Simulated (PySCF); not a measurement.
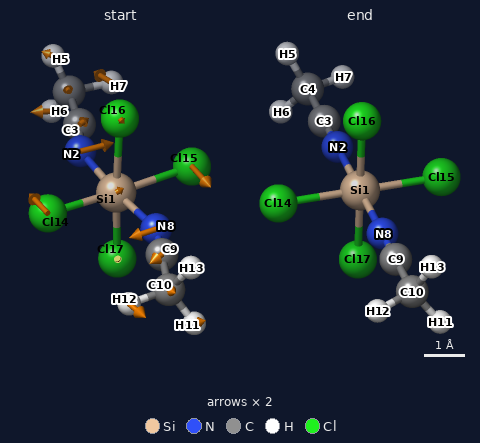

The structure of C4H6Cl4N2Si before (left) and after (right) a relaxation, at one scale. The orange arrows give the displacements, magnified 2 times.

A ball-and-stick model, seen from a free direction.

The start comes from GFN2-xTB. Its atoms were then displaced at random by about 0.03 Å.

These are results of PBE0-D3(BJ)/def2-SVP geometry optimisation, gas phase in PySCF 2.14.0, density-fitted response routines, not measurements. 

What changed between the two?

Answer. The energy falls by 146.6 kJ/mol in 16 geometry steps. Cl15 moves most after the best rigid fit: 0.53 Å. Largest moves by element: Cl 0.53 Å, N 0.46 Å, H 0.40 Å, C 0.23 Å, Si 0.11 Å. Near-neighbour distances that change, for instance: Si1–Cl14 2.041 → 2.160 Å, Si1–Cl16 2.267 → 2.159 Å, N8–C9 1.063 → 1.148 Å, C4–H5 1.022 → 1.099 Å. Bond angles that change, for instance: Si1–N2–C3 153.3° → 179.7°, Si1–N8–C9 156.9° → 179.8°, N2–C3–C4 170.6° → 179.9°.

Timing: the PBE0-D3(BJ)/def2-SVP geometry optimisation behind this (17 atoms in its input) needed 4.3 min on 2 threads of Intel Xeon Platinum 8488C, with a peak memory of 1.2 GiB. The host was shared with other jobs, which can slow a run.
